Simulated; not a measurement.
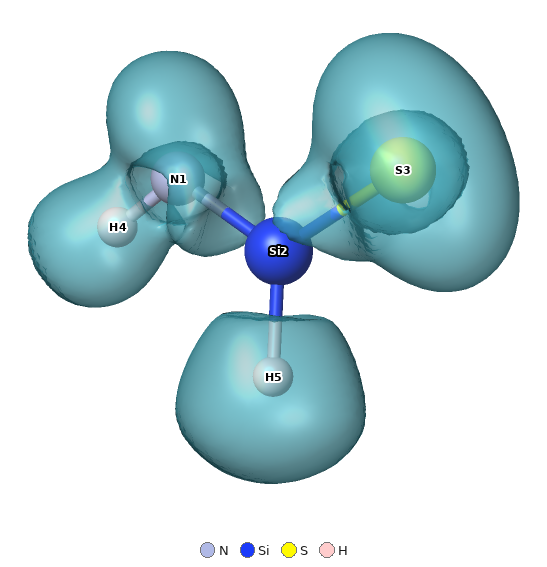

*H2NSSi (doublet). Isosurface of the electron localisation function at 0.75 (cyan), seen at a tilt. Only the valence region is drawn (cores and ρ < 0.01 e/Å³ removed).*

The calculation used an electronic-structure code, UKS B3LYP-D4/def2-SVP.

Input file:

```
crystal:
  periodic: [false, false, false]
  atoms:
    - { symbol: "N", position_ang: [-1.24741, -0.03089, 0.05848] }
    - { symbol: Si, position_ang: [0.3682, 0.00112, -0.04034] }
    - { symbol: S, position_ang: [1.33876, 0.67024, 1.68775] }
    - { symbol: H, position_ang: [-1.85727, -0.32809, -0.68885] }
    - { symbol: H, position_ang: [1.39772, -0.31238, -1.01704] }
magnetization:
  spin_polarized: true
  initial_magnetization: 1
basis:
  gaussian: { orbitals: def2-SVP }
hamiltonian:
  xc: b3lyp
  dispersion: d4
relax:
  f_tol: 0.015
  max_steps: 40
output:
  orbitals: {}
```

Command:

```sh
dft run input.yaml --threads 1 --pin off --max-ram 2048MiB --backend cpu --events-out ev --progress --plain --runs-dir out
```

The fields are those of the relaxed geometry.

Q: What do the ELF domains correspond to?

A: The ELF exceeds this value in one region around a hydrogen nucleus, one region on S in which the atom's valence shell and bonds are merged and one joined region spread over several atoms (H, N), in which their bonds and any lone pairs are merged.

Values along some short contacts:
Si–N (1.69 Å): the ELF peaks at about 0.95 between the atoms, as expected for a shared but strongly polarised pair. Si–S (2.00 Å): the ELF peaks at about 0.90 between the atoms (localised, covalent bonding).

Time and hardware: the B3LYP-D4/def2-SVP relaxation behind this (5 atoms in its input) took 26 s of wall time on one thread of Intel Xeon Platinum 8488C (Sapphire Rapids), with a peak memory of 0.17 GiB. The host was shared with other jobs. The program was a development build.
